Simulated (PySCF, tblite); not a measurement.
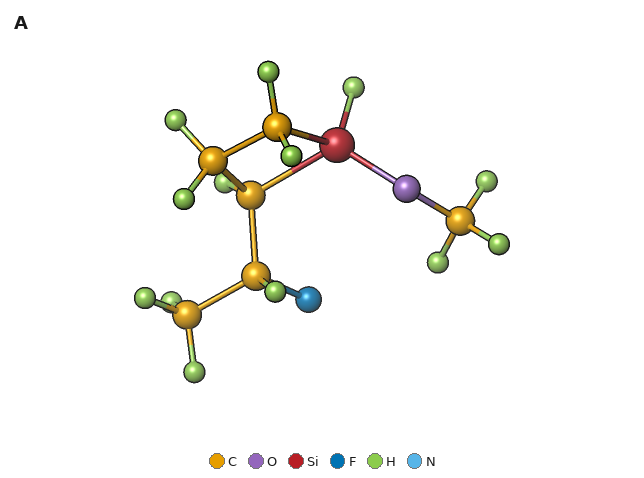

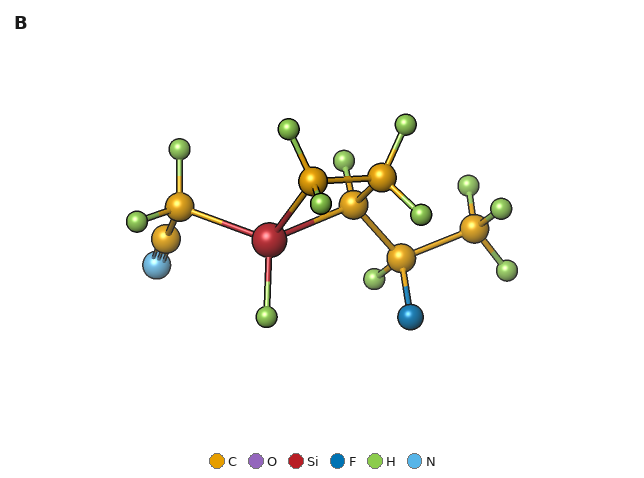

Two related species, optimised with GFN2-xTB; properties computed with PySCF 2.14.0. Both: charge 0, singlet.

Identify both.

A is C6H13FOSi (CO[Si@@H]1CC[C@@H]1[C@@H](C)F), B is C7H12FNSi (C[C@@H](F)[C@@H]1CC[Si@H]1CC#N).

Compare them. With PBE0/pcSseg-1: dipole moment (D), HOMO–LUMO gap (eV), HOMO energy (Kohn–Sham orbital) (eV), shielding of Si (ppm), Hirshfeld charge of Si (e), IAO charge of Si (e). With GFN2-xTB: mean Si–C length (Å), mean Si–H length (Å).

```
                            quantity      A      B
                   dipole moment (D)   0.56   4.21
                  HOMO–LUMO gap (eV)   8.20   8.27
HOMO energy (Kohn–Sham orbital) (eV)  −7.35  −8.10
               shielding of Si (ppm)  353.1  355.1
          Hirshfeld charge of Si (e)   0.42   0.39
                IAO charge of Si (e)   1.12   0.91
                mean Si–C length (Å)  1.912  1.917
                mean Si–H length (Å)  1.464  1.460
```

Each is one conformer, and GFN2-xTB frequency runs at these geometries show minima.

The geometry is semi-empirical. Around Si such bond lengths and angles can be off by a tenth of an ångström or more and by several degrees, and values that hang on the shape move with them.

Wall time of the runs with 22 atoms in the input: PBE0/pcSseg-1 NMR shielding in PySCF (2 runs), 88 s to 2.1 min each. They ran on one thread of Arm Neoverse N1. The times give a sense of scale. The hosts were shared with other jobs, which can slow a run.
